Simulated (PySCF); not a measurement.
**Run report: C2H5FGaN, geometry relaxation**

C2H5FGaN, computed with PBE0-D3(BJ)/def2-SVP geometry optimisation, gas phase (PySCF 2.14.0).

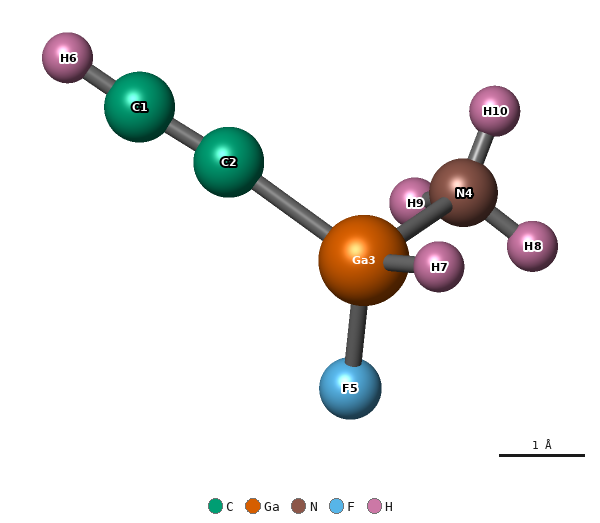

*The starting structure (ball-and-stick view, seen at a tilt; atoms are numbered from 1 in the order of the input). Sticks mark near contacts.*

Summary:

| quantity | value |
| --- | --- |
| outcome | converged |
| total energy | −2157.747684 hartree |
| dipole moment | 5.75 D |
| point group | C1 |
| hardware | 1 CPU thread, shared host |
| wall time | 43 s |
| peak memory | 0.46 GiB |

The input:
```
{"job": {"xc": "PBE0", "basis": "def2-SVP", "d3": "d3bj", "grid": 1, "shake": 0.01, "kind": "geom"}, "charge": 0, "multiplicity": 1}
C      2.770380     0.090430     0.522090
C      1.612690     0.208390     0.107000
Ga    -0.180070     0.355750    -0.694720
N     -1.431850    -0.203210     0.961910
F     -0.710400    -1.079530    -1.555070
H      3.728840     0.041150     0.891790
H     -0.699740     1.662980    -1.257650
H     -2.398970    -0.274730     0.595490
H     -1.151450    -1.147860     1.195720
H     -1.488980     0.325720     1.841160
```

The first line tells a small driver script what to run in PySCF; the rest is the geometry in Å.

Launched with:
```bash
OMP_NUM_THREADS=1 python <driver script> task.json out
```

The program's output:
```
step   0  E = -2157.74245338  max force = 0.068325
step   1  E = -2157.74722641  max force = 0.005134
step   2  E = -2157.74750069  max force = 0.002071
step   3  E = -2157.74758615  max force = 0.001009
step   4  E = -2157.74762655  max force = 0.000801
step   5  E = -2157.74766170  max force = 0.000916
step   6  E = -2157.74767837  max force = 0.000438
step   7  E = -2157.74768441  max force = 0.000250
optimisation converged
```

Trajectory as extended XYZ (Å, eV, eV/Å), 8 frames, from step=0 to step=7:
```
10
Properties=species:S:1:pos:R:3:forces:R:3 step=0 energy=-58715.16283
C     2.7704    0.0904    0.5221   -3.5134   0.4034  -1.1860
C     1.6127    0.2084    0.1070    0.9819  -0.2880   0.2480
Ga   -0.1801    0.3558   -0.6947    0.8394  -0.0542   0.8987
N    -1.4319   -0.2032    0.9619   -0.8144   0.4336  -0.1810
F    -0.7104   -1.0795   -1.5551   -0.1632  -0.5778  -0.2637
H     3.7288    0.0411    0.8918    2.0407  -0.1735   0.7482
H    -0.6997    1.6630   -1.2576   -0.3218   0.6716  -0.2092
H    -2.3990   -0.2747    0.5955    0.6018   0.0187   0.1967
H    -1.1515   -1.1479    1.1957    0.1513  -0.3844   0.0897
H    -1.4890    0.3257    1.8412    0.1977  -0.0494  -0.3414
10
Properties=species:S:1:pos:R:3:forces:R:3 step=1 energy=-58715.29271
C     2.6693    0.0971    0.5746    0.1643   0.0446   0.0357
C     1.5616    0.1687    0.0677   -0.0969  -0.0149  -0.0796
Ga   -0.1988    0.3496   -0.7377    0.0416  -0.2640   0.0955
N    -1.3719   -0.2076    0.9458   -0.2097  -0.1585  -0.2229
F    -0.7564   -1.1125   -1.6101    0.1008   0.2062   0.1228
H     3.6615    0.0549    0.9996   -0.1725  -0.0332  -0.0441
H    -0.7530    1.7051   -1.2712   -0.0516   0.0257  -0.0015
H    -2.3525   -0.2769    0.6662    0.0355   0.0420  -0.0082
H    -1.0804   -1.1582    1.1833    0.0799   0.0605   0.0222
H    -1.3290    0.3587    1.7896    0.1086   0.0916   0.0801
10
Properties=species:S:1:pos:R:3:forces:R:3 step=2 energy=-58715.30017
C     2.6622    0.0935    0.5691    0.0150   0.0242  -0.0056
C     1.5545    0.1719    0.0639    0.0250   0.0204  -0.0028
Ga   -0.2024    0.3544   -0.7289    0.0162  -0.0690   0.0412
N    -1.3729   -0.2070    0.9403   -0.1065  -0.0390  -0.0407
F    -0.7263   -1.1110   -1.5985   -0.0006   0.0326  -0.0089
H     3.6475    0.0348    0.9978   -0.0157  -0.0255   0.0076
H    -0.7757    1.7049   -1.2627   -0.0271   0.0008   0.0098
H    -2.3526   -0.2828    0.6623    0.0154   0.0166   0.0184
H    -1.0624   -1.1491    1.1843    0.0305   0.0190   0.0106
H    -1.3215    0.3696    1.7801    0.0480   0.0198  -0.0295
10
Properties=species:S:1:pos:R:3:forces:R:3 step=3 energy=-58715.30250
C     2.6598    0.0960    0.5708   -0.0435  -0.0009  -0.0120
C     1.5541    0.1756    0.0612    0.0272   0.0063  -0.0088
Ga   -0.2038    0.3476   -0.7304   -0.0095   0.0519   0.0240
N    -1.3700   -0.2079    0.9351   -0.0090  -0.0108   0.0298
F    -0.7323   -1.1077   -1.6074    0.0046  -0.0391  -0.0458
H     3.6387    0.0248    1.0088    0.0395  -0.0084   0.0195
H    -0.7932    1.6982   -1.2501   -0.0018   0.0010  -0.0009
H    -2.3521   -0.2823    0.6681   -0.0048  -0.0003   0.0215
H    -1.0503   -1.1449    1.1853   -0.0128  -0.0044   0.0123
H    -1.3005    0.3798    1.7664    0.0100   0.0048  -0.0396
10
Properties=species:S:1:pos:R:3:forces:R:3 step=4 energy=-58715.30360
C     2.6581    0.0944    0.5687   -0.0295  -0.0173   0.0058
C     1.5538    0.1792    0.0572    0.0054   0.0192   0.0004
Ga   -0.2072    0.3493   -0.7304   -0.0032   0.0365  -0.0098
N    -1.3713   -0.2090    0.9358    0.0412  -0.0117   0.0112
F    -0.7166   -1.1059   -1.6198   -0.0052  -0.0235  -0.0330
H     3.6343    0.0122    1.0119    0.0260   0.0032   0.0047
H    -0.8073    1.6977   -1.2454    0.0057  -0.0048   0.0057
H    -2.3553   -0.2855    0.6782   -0.0147  -0.0020   0.0173
H    -1.0461   -1.1421    1.1932   -0.0213  -0.0088   0.0120
H    -1.2920    0.3888    1.7584   -0.0045   0.0094  -0.0141
10
Properties=species:S:1:pos:R:3:forces:R:3 step=5 energy=-58715.30456
C     2.6514    0.0923    0.5707   -0.0043  -0.0274   0.0212
C     1.5507    0.1824    0.0524   -0.0006   0.0123   0.0014
Ga   -0.2104    0.3481   -0.7369   -0.0214   0.0019  -0.0289
N    -1.3668   -0.2116    0.9369    0.0471  -0.0148  -0.0131
F    -0.7097   -1.1011   -1.6441    0.0061   0.0120  -0.0009
H     3.6245    0.0018    1.0210   -0.0002   0.0132  -0.0109
H    -0.8197    1.6970   -1.2396    0.0069  -0.0004   0.0036
H    -2.3550   -0.2863    0.6955   -0.0120   0.0014   0.0077
H    -1.0419   -1.1421    1.2037   -0.0149  -0.0032   0.0126
H    -1.2726    0.3987    1.7484   -0.0069   0.0050   0.0071
10
Properties=species:S:1:pos:R:3:forces:R:3 step=6 energy=-58715.30501
C     2.6434    0.0881    0.5747    0.0052  -0.0211   0.0192
C     1.5463    0.1827    0.0495   -0.0007   0.0054  -0.0014
Ga   -0.2134    0.3481   -0.7441   -0.0195  -0.0158  -0.0189
N    -1.3608   -0.2142    0.9375    0.0186  -0.0099  -0.0208
F    -0.7064   -1.0948   -1.6648    0.0075   0.0225   0.0111
H     3.6147   -0.0041    1.0290   -0.0087   0.0115  -0.0116
H    -0.8264    1.6988   -1.2364    0.0043   0.0030   0.0022
H    -2.3525   -0.2858    0.7093   -0.0037   0.0032   0.0004
H    -1.0386   -1.1437    1.2113   -0.0014   0.0014   0.0068
H    -1.2558    0.4038    1.7418   -0.0014  -0.0004   0.0129
10
Properties=species:S:1:pos:R:3:forces:R:3 step=7 energy=-58715.30517
C     2.6379    0.0838    0.5785    0.0026  -0.0088   0.0095
C     1.5431    0.1811    0.0489    0.0016   0.0006  -0.0041
Ga   -0.2151    0.3489   -0.7482   -0.0087  -0.0102  -0.0018
N    -1.3567   -0.2157    0.9369   -0.0032  -0.0018  -0.0108
F    -0.7068   -1.0890   -1.6758    0.0033   0.0129   0.0060
H     3.6086   -0.0062    1.0341   -0.0047   0.0043  -0.0047
H    -0.8273    1.7021   -1.2345    0.0020   0.0040   0.0017
H    -2.3503   -0.2846    0.7153    0.0011   0.0013  -0.0014
H    -1.0366   -1.1452    1.2129    0.0043   0.0010  -0.0007
H    -1.2464    0.4039    1.7396    0.0016  -0.0034   0.0064
```

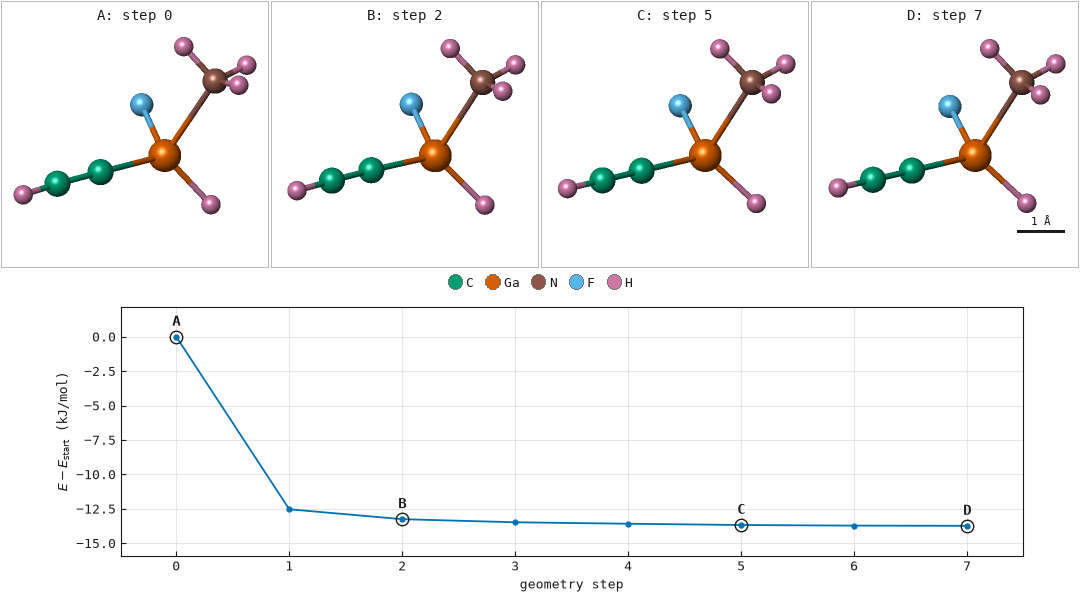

*Frames of the relaxation (ball-and-stick view, seen at a tilt) above the curves, on which the letters mark them (steps are counted from 0).*

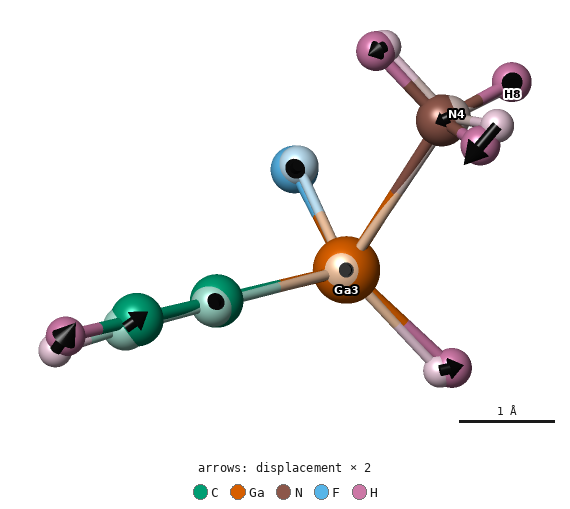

*Start (faint) and end (solid) with the displacements as black arrows, magnified 2 times (ball-and-stick view, seen at a tilt). The two geometries are laid on each other by the best rigid fit.*

The energy falls by 13.7 kJ/mol in 7 geometry steps. The largest force component goes from 3.5 to 0.013 eV/Å. The atom that moves furthest after the best rigid fit is H10 (0.27 Å). Largest moves by element: H 0.27 Å, C 0.15 Å, F 0.12 Å, N 0.08 Å, Ga 0.06 Å. Distances before and after: Ga3–H7 1.515 → 1.563 Å, C1–H6 1.028 → 1.076 Å, Ga3–N4 2.150 → 2.112 Å, C2–Ga3 1.969 → 1.938 Å. Among the angles that change: Ga3–N4–H10 123.9° → 114.0°, Ga3–N4–H8 106.8° → 111.8°, N4–Ga3–F5 89.4° → 92.9°. (Atoms are counted from 1 in the order of the input.)

Hardware used: one thread of Arm Neoverse V1. The machine was shared with other jobs.
